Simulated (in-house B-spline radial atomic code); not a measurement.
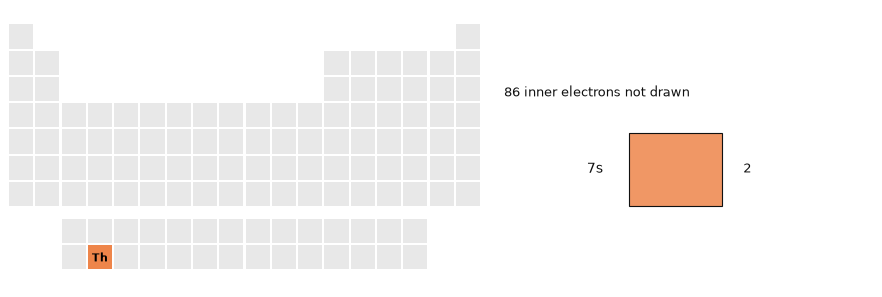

Fig. 1: Left, the place of thorium in the periodic table; right, the outer shells of the closed core: a box for each of the 2l + 1 orbitals, shaded by the share of the shell that is filled, with the electron count at the right.

Th⁺: many-body perturbation calculation

Th⁺, core [Rn] 7s2. Level asked for: one electron outside a closed core: parity- and time-reversal-violating and field-shift constants by sums over states, Dirac-Hartree-Fock, RPA and Brueckner orbitals (in-house B-spline radial atomic code).

**Input file**
```
basis_form = 2
Z = 90
core_configuration = [Rn] 7s2
rms_radius = 5.7848
mass_number = 232
speed_of_light = 137.035999084
```

The run was one of a batch that the task file lists, launched with:
```bash
python <driver script> task.json out
```

The program writes its results to a structured record and prints no log; tables and figures of this report are taken from that record.

**Outcome**

- outcome: not converged
- hardware: 1 thread of Arm Neoverse N1, 60 GiB of memory available, shared host
- wall time: 16 s

**What went wrong**

The run did not meet its convergence test, so its last values are not results. Limits: the closed core is unstable against excitations.
